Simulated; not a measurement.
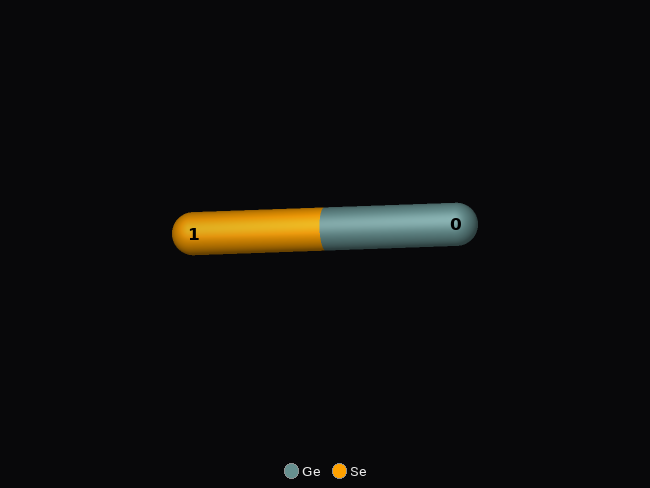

The picture shows the input geometry. Atoms are numbered from 0, in the order of the input.

Input:

```yaml
crystal:
  periodic: [false, false, false]
  atoms:
    - {symbol: Ge, position_ang: [0.000000, -0.000000, -0.002836]}
    - {symbol: Se, position_ang: [-0.000000, 0.000000, 2.137465]}
basis:
  gaussian: {orbitals: "6-31G*"}
hamiltonian: {xc: {name: PBE}, dispersion: d4}
md: {timestep: 2 fs, n_steps: 50, ensemble: nve, temperature: 700, initial_velocities: maxwell_boltzmann, seed: 963}
```

It was started with:

```sh
dft run in.yaml --threads 4 --pin off --events-out ev --progress --plain --max-ram 10444MiB
```

Output (its end):

```
mean field -121835.24929807 eV, -4477.3628288059 hartree, gradient 7.9e-5 eV, S^2 0.000000; 1 other end points of the search recorded, 0 dependent functions left out
the calculation of the forces begins
reference -121835.24932413 eV, -4477.3628297638 hartree; 33, 33 occupied and 37, 37 virtual orbitals, 723 factors
md step    50: t =   100.00 fs  T =    53.5 K  F+E_penalty+E_count = -121835.29676564 eV  E_kin = 0.002305 eV  conserved = -121835.29446070 eV  (41 SCF iters)
Total energy: -121835.29679171 eV, -4477.3645741650 hartree
Atom 0 at    -0.000000    -0.000000     0.009327 Å, force    -0.000000     0.000000    -1.511941 eV/Å
Atom 1 at     0.000000    -0.000000     2.126279 Å, force     0.000000    -0.000000     1.511941 eV/Å
Dipole moment:     0.000000    -0.000000    -0.292535 e Å
```

Self-consistency was reached.

Time and hardware: the run behind this (2 atoms in its input) took 27 s (wall time) on 4 threads of Arm Neoverse V1. The host was shared, and the program was a development build.
